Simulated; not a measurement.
**Run report: GaP2, single-point calculation**

GaP2 (P4₂/mnm, 6 atoms in the cell), computed with DFT PBE, scalar-relativistic, plane waves, PAW, no spin polarisation.

The structure was made by swapping elements on the sites of another compound; it need not be a known phase. It belongs to a series of runs on one base structure; here: rutile type (P4_2/mnm, No. 136). Figures and captions count atoms from 1; the log counts them from 0 in places.

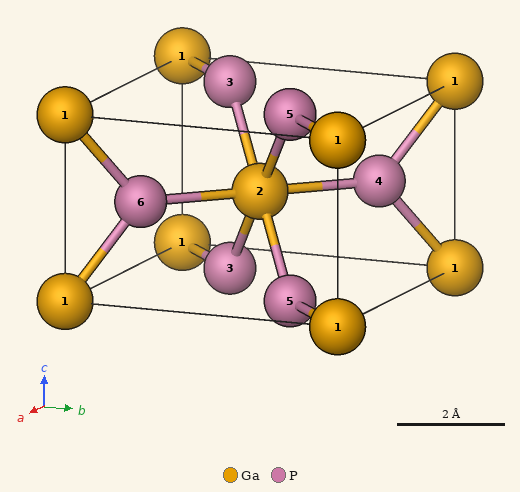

Fig. 1: The structure (ball-and-stick view of the cell of the calculation, seen slightly off an axis; atoms are numbered from 1 in the order of the input). Near neighbours in the crystal (not all of them lie inside the picture): Ga has 6 P at 2.35 to 2.41 Å; P has 3 Ga at 2.35 to 2.41 Å.

Key numbers

```csv
quantity,value
outcome,converged
space group (tolerance 0.01 Å),P4₂/mnm (136)
electrons treated,46
free energy,−10584.7076 eV
Fermi energy,7.942 eV
gap on the k-point mesh,none (metallic)
pressure,8.18 GPa
largest force (length of the vector),0.091 eV/Å
hardware,"1 thread of Arm Neoverse V1, 24 GiB of memory available, shared host"
wall time,4.9 s
peak memory,0.36 GiB
```

Notes

The cell is under a pressure of 8.2 GPa at this level, so it is not at its equilibrium volume.

Input
```yaml
crystal:
  lattice:
    - [5.5587736214, 0.0, 0.0]
    - [0.0, 5.5587736214, 0.0]
    - [0.0, 0.0, 3.5804116556]
  atoms:
    - { symbol: Ga, position: [0.0, 0.0, 0.0] }
    - { symbol: Ga, position: [0.5, 0.5, 0.5] }
    - { symbol: P, position: [0.306, 0.306, 0.0] }
    - { symbol: P, position: [0.194, 0.806, 0.5] }
    - { symbol: P, position: [0.694, 0.694, 0.0] }
    - { symbol: P, position: [0.806, 0.194, 0.5] }
basis:
  ecutwfc: 420
kpoints:
  mp_grid: { grid: [4, 4, 6] }
hamiltonian:
  xc: pbe
scf:
  occupations: { method: gaussian, width: 0.1 }
  lower_state_search: "off"
output:
  forces: true
  stress: true
  eigenvalues: true
```

Command:
```bash
dft run input.yaml --threads 1 --pin off --max-ram 2560MiB --backend cpu --events-out ev --progress --plain --runs-dir out
```

The program's output
```
Engine: dft, aarch64-unknown-linux-gnu
Pseudopotentials: kind: paw
Pseudopotential: Ga, paw, valence charge 13, recommended cutoff 420 eV (normal), Ga.paw
Pseudopotential: P, paw, valence charge 5, recommended cutoff 420 eV (normal), P.paw
Functional definition: PBE
  parameter kappa = 0.804
  parameter beta = 0.06672455060314922
  exchange = pbe_x(kappa = kappa, mu = beta*pi^2/3)
  correlation = pbe_c(beta = beta)
Crystal: 6 atoms, lattice volume = 110.635 Å³
Basis set: ecut = 420 eV, 2143 PW (Γ), exchange–correlation on 80×80×48 points (8 copies of the dense FFT grid, shifted against one another)
Bands: 29, of which v1, the nominal top of the filled ones, is band 23 counted from 1 (22 counted from 0)
Symmetry: 16 space group operations
Space group: P42/mnm (ITA 136), of the structure as read, at distance tolerance 4.8e-5 Å
k-points: 24 of 96
Non-local potential: Ga, projectors of the file, l = 0: 2, l = 1: 2, l = 2: 3, l = 3: 1
Non-local potential: P, projectors of the file, l = 0: 2, l = 1: 2, l = 2: 2
PAW form: soft (Blöchl's): semilocal exchange-correlation on the pseudo side does not see the compensation charge
PAW one-centre angular grid: Ga, 590 points (default); XC on 64 Gauss nodes
PAW one-centre angular grid: P, 110 points (default); XC on 64 Gauss nodes
Initial density: superposition of atomic densities (neutral atoms: chi_scale 0, normalization atom), corrected by the library's trained network
Initial wavefunctions: pseudopotential atomic-orbital guess
Functional: x = pbe(κ = 0.804, μ = 0.2195149727645171), c = pbe(β = 0.06672455060314922)
SCF iter   1: F=—  HF=-10584.710222 eV  |F-HF|=—  |Δ(HF+E_count)|=         —  Δρ=3.63e-3  dr2=1.63e-2  ethr=1.77e-3  ⟨swp⟩=8.8  Hψ=3610  notcnv=0
preconditioner: auto → Kerker (q_TF=auto, 2.357 Å⁻¹)  [metal: Δε(μ)=0.018 eV  Ē_g=11.953 eV  σ=0.100 eV  W_gap=0.10  n_scr=22 (ndim 8)  ℏωp=23.9 eV  f_vac=0.000  D(μ)=3.73/eV (n_scr^D=30)]
SCF iter   2: F=—  HF=-10584.708472 eV  |F-HF|=—  |Δ(HF+E_count)|=   1.75e-3  Δρ=1.95e-3  dr2=4.76e-3  ethr=3.54e-5  ⟨swp⟩=2.2  Hψ=1185  notcnv=0
SCF iter   3: F=—  HF=-10584.707738 eV  |F-HF|=—  |Δ(HF+E_count)|=   7.34e-4  Δρ=3.67e-4  dr2=2.01e-4  ethr=1.03e-5  ⟨swp⟩=2.2  Hψ=1026  notcnv=0
SCF iter   4: F=—  HF=-10584.707645 eV  |F-HF|=—  |Δ(HF+E_count)|=   9.24e-5  Δρ=1.65e-4  dr2=3.50e-5  ethr=4.37e-7  ⟨swp⟩=2.0  Hψ=1235  notcnv=0
SCF iter   5: F=—  HF=-10584.707636 eV  |F-HF|=—  |Δ(HF+E_count)|=   9.60e-6  Δρ=6.16e-5  dr2=3.13e-6  ethr=7.61e-8  ⟨swp⟩=2.0  Hψ=1239  notcnv=0
SCF iter   6: F=—  HF=-10584.707636 eV  |F-HF|=—  |Δ(HF+E_count)|=   1.01e-7  Δρ=1.12e-5  dr2=1.53e-7  ethr=6.81e-9  ⟨swp⟩=2.0  Hψ=1233  notcnv=0
SCF iter   7: F=-10584.707636 eV  HF=-10584.707636 eV  |F-HF|=8.71e-9  |Δ(HF+E_count)|=   7.89e-8  Δρ=3.00e-6  dr2=1.23e-8  ethr=2.17e-10  ⟨swp⟩=10.2  Hψ=3289  notcnv=0
SCF 1 converged in 7 iterations: F = -10584.707636 eV  dr2 = 1.23e-8
  greatest PAW one-centre occupation: 0.994 electrons in one spin orbital (limit 2), on the Ga atom at site 0 (counted from 0), in its partial waves of l = 2
```

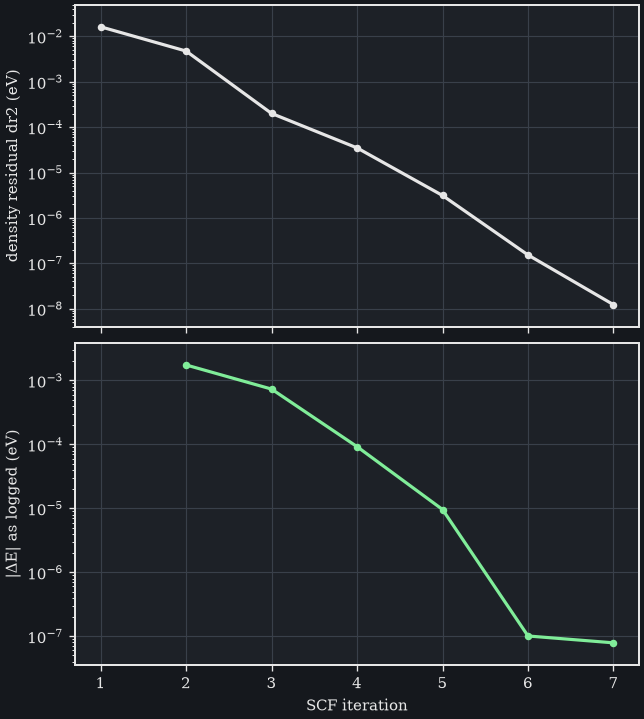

Fig. 2: Convergence of the self-consistent field: density residual dr2 and size of the energy change against the SCF iteration. The residual falls at every step.

```
SCF converged after 7 iterations
Free energy (F): -10584.707636 eV
Harris-Foulkes:  -10584.707636 eV  (|F-HF|=8.71e-9)
Internal energy: -10584.688531 eV  (E = F + TS)
E sigma→0 (E₀):  -10584.698083 eV
Entropy (-TS):   -0.019105 eV (-3.184 meV/atom)
Fermi energy:    7.942154 eV
--- Per-component energies (eV) ---
  E_band       = -74.250767
  E_kinetic    = 510.303649
  E_local      = -4737.280750  (includes V_loc(G=0)·N_el)
  E_nonlocal   = 986.843129
  E_hartree    = 2187.310020
  E_xc         = -382.114551
  E_vxc        = -356.763211  (∫ρ·V_xc dr)
  E_paw        = -6254.896421  (= ΣΔE_a)
  E_vpaw       = -851.976758  (= ΣTr[D̂ρ^β])
  E_aug_tail   = -0.000202  (compensation charges beyond the density's cutoff)
  E_ewald      = -2894.853405
  E_smearing   = -0.019105  (= −TS)
  E_closure    = -0.000000  (closes the sum)
  Σ components = -10584.707636   (vs F -10584.707636, Δ=0.00e0)
--- Forces (eV/Å), atoms counted from 1 ---
  atom   1  Ga     0.00000000    -0.00000000     0.00000000
  atom   2  Ga     0.00000000     0.00000000     0.00000000
  atom   3  P     -0.06419711    -0.06419711     0.00000000
  atom   4  P      0.06419711    -0.06419711     0.00000000
  atom   5  P      0.06419711     0.06419711     0.00000000
  atom   6  P     -0.06419711     0.06419711     0.00000000
  max |Σ_I F_I| component: 4.16e-17 eV/Å
--- Stress (GPa, compression-positive) ---
        7.084919       0.000000       0.000000
        0.000000       7.084919       0.000000
        0.000000       0.000000      10.371568
  P = ⅓ Tr σ = 8.1805 GPa (81.805 kbar)
--- Band table (eV; the first three rows and the last of 24) ---
  k-point 0: bands = ["-7.1832", "-7.0675", "-6.9861", "-6.9861", "-6.8983", "-6.8762", "-6.8612", "-6.8442", "-6.8442", "-6.8349", "-5.7025", "-2.3857", "-2.2684", "-2.2684", "1.4092", "4.0519", "4.0796", "4.0796", "4.9088", "6.3248", "7.4216", "8.4578", "8.4578", "9.4941", "9.4941", "9.8714", "9.9632", "10.1192", "12.6562"]
  k-point 1: bands = ["-7.1473", "-7.0326", "-7.0235", "-7.0235", "-6.8814", "-6.8659", "-6.8575", "-6.8537", "-6.8537", "-6.8348", "-5.4414", "-2.1855", "-2.0127", "-2.0127", "0.7921", "4.3169", "4.3584", "4.3584", "4.4841", "5.2084", "6.5410", "6.8161", "6.8161", "9.3770", "9.3770", "9.4609", "10.4903", "11.7592", "13.6000"]
  k-point 2: bands = ["-7.0942", "-7.0942", "-7.0753", "-7.0010", "-6.8719", "-6.8719", "-6.8489", "-6.8416", "-6.8359", "-6.8330", "-4.6247", "-2.0310", "-1.3998", "-1.3998", "-0.2694", "2.6604", "4.5974", "4.5974", "4.6816", "5.1010", "5.4187", "5.4187", "6.3684", "7.9455", "8.2534", "8.2534", "9.8500", "12.1452", "15.2924"]
  k-point 23: bands = ["-7.1317", "-7.1317", "-7.0228", "-7.0228", "-6.8820", "-6.8820", "-6.8385", "-6.8385", "-6.8151", "-6.8151", "-2.8134", "-2.8134", "-1.3179", "-1.3179", "-0.1540", "-0.1540", "2.8295", "2.8295", "6.6270", "6.6270", "6.6276", "6.6276", "8.0892", "8.0892", "8.3022", "8.3022", "10.6360", "10.6360", "13.2448"]
```

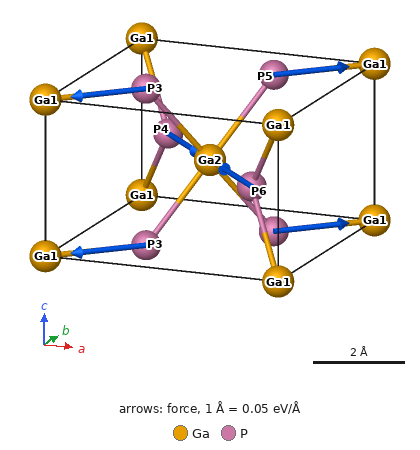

Fig. 3: Forces on the atoms as blue arrows (ball-and-stick view of the cell of the calculation, seen slightly off an axis; atoms are numbered from 1 in the order of the input). The largest act on all 4 P atoms (0.09 eV/Å). The geometry is not a stationary point of this energy.
